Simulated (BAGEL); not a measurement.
# CH5FOSi (SMILES C[SiH](O)F): B3LYP/def2-SVP (density fitting with qzvpp-jkfit)

What is the energy change on altering one bond length of CH5FOSi at B3LYP/def2-SVP (density fitting with qzvpp-jkfit)? 

Program for the calculation: BAGEL 1.2.2.

36 further runs of the same task are left out: 3 that didn't finish, 33 set aside as unsound or not needed.

**1. The molecule**

CH5FOSi has 9 atoms, charge 0, and is taken as a singlet. SMILES: `C[SiH](O)F`. The coordinates come from a PBE0-D4/def2-TZVP relaxation. This is one conformer, not always the lowest.

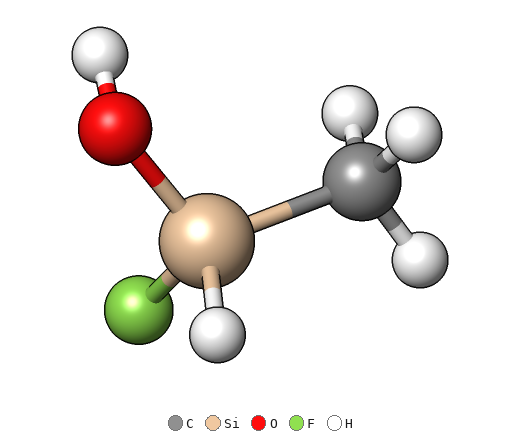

Viewed from a chosen angle; carbon grey, silicon light orange, oxygen red, fluorine green, hydrogen white.

**2. The energy at B3LYP/def2-SVP (density fitting with qzvpp-jkfit)**

Input file calc.json:

```json
{ "bagel" : [

{
  "title" : "molecule",
  "basis" : "svp",
  "df_basis" : "qzvpp-jkfit",
  "angstrom" : "true",
  "geometry" : [
    { "atom" : "C", "xyz" : [   -1.059200,    0.382700,    0.202100 ] },
    { "atom" : "Si", "xyz" : [    0.598700,   -0.059400,   -0.491700 ] },
    { "atom" : "O", "xyz" : [    1.699800,   -0.426000,    0.658800 ] },
    { "atom" : "F", "xyz" : [    0.386100,   -1.319200,   -1.457200 ] },
    { "atom" : "H", "xyz" : [   -1.759300,    0.624200,   -0.601500 ] },
    { "atom" : "H", "xyz" : [   -0.982100,    1.251700,    0.860100 ] },
    { "atom" : "H", "xyz" : [   -1.484000,   -0.445000,    0.776700 ] },
    { "atom" : "H", "xyz" : [    1.214000,    1.018000,   -1.292600 ] },
    { "atom" : "H", "xyz" : [    1.474600,   -1.073100,    1.328200 ] }
  ]
},
{ "title" : "ks", "xc_func" : "b3lyp" },
{ "title" : "print", "file" : "orbitals.molden", "orbitals" : "true" }

]}
```

Started as:

```console
$ BAGEL_NUM_THREADS=1 BAGEL calc.json > calc.out
```

Log:

```text
* using 1 threads per process

  ===============================================================
  ===============================================================

  *** Geometry ***

  { "atom" : "C", "xyz" : [     -2.001598,      0.723198,      0.381914 ] },
  { "atom" : "Si", "xyz" : [      1.131379,     -0.112250,     -0.929178 ] },
  { "atom" : "O", "xyz" : [      3.212156,     -0.805023,      1.244952 ] },
  { "atom" : "F", "xyz" : [      0.729623,     -2.492927,     -2.753709 ] },
  { "atom" : "H", "xyz" : [     -3.324595,      1.179567,     -1.136670 ] },
  { "atom" : "H", "xyz" : [     -1.855900,      2.365370,      1.625353 ] },
  { "atom" : "H", "xyz" : [     -2.804354,     -0.840928,      1.467750 ] },
  { "atom" : "H", "xyz" : [      2.294128,      1.923741,     -2.442660 ] },
  { "atom" : "H", "xyz" : [      2.786590,     -2.027865,      2.509934 ] },

  Number of auxiliary basis functions:      447

  Since a DF basis is specified, we compute 2- and 3-index integrals:
    o Being stored without compression. Storage requirement is 0.026 GB

  Number of basis functions:       85
  Number of electrons      :       42

    * METHOD: MOLECULE                             0.20

  *** Kohn-Sham DFT ***

    * Removing 16262 points whose weight is below 1.00e-10
    * Grid points: 117892

  === Nuclear Repulsion ===
   183.3301962039

       - DIIS with orbital gradients will be used.

  === KS iteration (b3lyp / svp) ===
      0       -473.34499358          0.12793332           0.40
      1       -409.76047244          0.16898006           0.36
      2       -464.39956094          0.15479812           0.35
      3       -492.16471164          0.08951543           0.35
      4       -502.49216379          0.05755354           0.35
      5       -504.84475639          0.03822282           0.35
      6       -505.47148346          0.01221296           0.36
      7       -505.51330012          0.00884541           0.36
      8       -505.53746122          0.00499206           0.36
      9       -505.54881263          0.00200801           0.36
     10       -505.55081614          0.00030177           0.35
     11       -505.55086200          0.00005226           0.36
     12       -505.55086301          0.00001817           0.36
     13       -505.55086314          0.00000600           0.37
     14       -505.55086314          0.00000535           0.36
     15       -505.55086316          0.00000062           0.35
     16       -505.55086316          0.00000052           0.35
     17       -505.55086316          0.00000012           0.35
     18       -505.55086316          0.00000003           0.36
     19       -505.55086316          0.00000001           0.36
    * SCF iteration converged.

    * Permanent dipole moment:
           (    0.506266,    -0.058341,    -0.694925) a.u.

    * METHOD: KS                                   7.84

    * METHOD: PRINT                                0.02

  ===============================================================
```

Run time: 8.4 s. Hardware: 1 thread of Arm Neoverse V1, shared host; peak memory 0.46 GiB.

**3. The distorted shape, same level**

Input file input.json:

```json
{ "bagel": [

{
  "title": "molecule",
  "basis": "svp",
  "df_basis": "qzvpp-jkfit",
  "angstrom": "true",
  "geometry": [
    { "atom": "C", "xyz": [   -1.389528,    0.492679,   -0.143048 ] },
    { "atom": "Si", "xyz": [    0.268372,    0.050579,   -0.836848 ] },
    { "atom": "O", "xyz": [    1.699800,   -0.426000,    0.658800 ] },
    { "atom": "F", "xyz": [    0.055772,   -1.209221,   -1.802348 ] },
    { "atom": "H", "xyz": [   -2.089628,    0.734179,   -0.946648 ] },
    { "atom": "H", "xyz": [   -1.312428,    1.361679,    0.514952 ] },
    { "atom": "H", "xyz": [   -1.814328,   -0.335021,    0.431552 ] },
    { "atom": "H", "xyz": [    0.883672,    1.127979,   -1.637748 ] },
    { "atom": "H", "xyz": [    1.474600,   -1.073100,    1.328200 ] }
  ]
},
{ "title": "ks", "xc_func": "b3lyp" },
{ "title": "print", "file": "orbitals.molden", "orbitals": "true" }

]}
```

Started as:

```console
$ BAGEL_NUM_THREADS=1 BAGEL input.json > input.out
```

Log:

```text
* using 1 threads per process

  ===============================================================
  ===============================================================

  *** Geometry ***

  { "atom" : "C", "xyz" : [     -2.625827,      0.931028,     -0.270322 ] },
  { "atom" : "Si", "xyz" : [      0.507150,      0.095580,     -1.581414 ] },
  { "atom" : "O", "xyz" : [      3.212156,     -0.805023,      1.244952 ] },
  { "atom" : "F", "xyz" : [      0.105394,     -2.285097,     -3.405944 ] },
  { "atom" : "H", "xyz" : [     -3.948825,      1.387397,     -1.788905 ] },
  { "atom" : "H", "xyz" : [     -2.480129,      2.573200,      0.973118 ] },
  { "atom" : "H", "xyz" : [     -3.428583,     -0.633098,      0.815515 ] },
  { "atom" : "H", "xyz" : [      1.669898,      2.131571,     -3.094895 ] },
  { "atom" : "H", "xyz" : [      2.786590,     -2.027865,      2.509934 ] },

  Number of auxiliary basis functions:      447

  Since a DF basis is specified, we compute 2- and 3-index integrals:
    o Being stored without compression. Storage requirement is 0.026 GB

  Number of basis functions:       85
  Number of electrons      :       42

    * METHOD: MOLECULE                             0.20

  *** Kohn-Sham DFT ***

    * Removing 15499 points whose weight is below 1.00e-10
    * Grid points: 118655

  === Nuclear Repulsion ===
   170.3619396112

       - DIIS with orbital gradients will be used.

  === KS iteration (b3lyp / svp) ===
      0       -476.77508234          0.11299997           0.37
      1       -413.37418810          0.16321822           0.35
      2       -464.77451460          0.15497562           0.35
      3       -491.55550059          0.09259080           0.36
      4       -502.81879027          0.05922490           0.36
      5       -504.64671712          0.04063905           0.36
      6       -505.32404998          0.01792458           0.36
      7       -505.43052329          0.01082899           0.36
      8       -505.48633344          0.00179006           0.36
      9       -505.48789749          0.00080593           0.36
     10       -505.48819999          0.00017466           0.36
     11       -505.48821474          0.00003959           0.35
     12       -505.48821545          0.00000866           0.35
     13       -505.48821548          0.00000411           0.35
     14       -505.48821549          0.00000164           0.36
     15       -505.48821549          0.00000068           0.36
     16       -505.48821549          0.00000007           0.35
     17       -505.48821549          0.00000004           0.36
     18       -505.48821549          0.00000002           0.35
     19       -505.48821549          0.00000000           0.36
    * SCF iteration converged.

    * Permanent dipole moment:
           (    1.037290,    -0.312699,    -0.161495) a.u.

    * METHOD: KS                                   7.78

    * METHOD: PRINT                                0.02

  ===============================================================
```

Run time: 8.1 s. Hardware: 1 thread of Arm Neoverse V1, shared host; peak memory 0.47 GiB.

**4. Outcome**

Level: B3LYP/def2-SVP (density fitting with qzvpp-jkfit).

| quantity | value |
| --- | --- |
| first shape: total energy | -505.55086 Eh |
| first shape: dipole moment | 2.19 D |
| first shape: HOMO energy | -8.50 eV |
| first shape: LUMO energy | 0.97 eV |
| first shape: HOMO–LUMO gap | 9.47 eV |
| distorted shape: total energy | -505.48822 Eh |
| distorted shape: dipole moment | 2.78 D |
| distorted shape: HOMO energy | -7.22 eV |
| distorted shape: LUMO energy | -0.29 eV |
| distorted shape: HOMO–LUMO gap | 6.93 eV |
| energy change with the Si2–O3 bond stretched from 1.634 to 2.124 Å | 1.705 eV |

**Reading.** With the Si2–O3 bond stretched from 1.634 to 2.124 Å the energy rises by 1.70 eV (39 kcal/mol). The first shape isn't relaxed at this level, so the change isn't measured from a minimum.
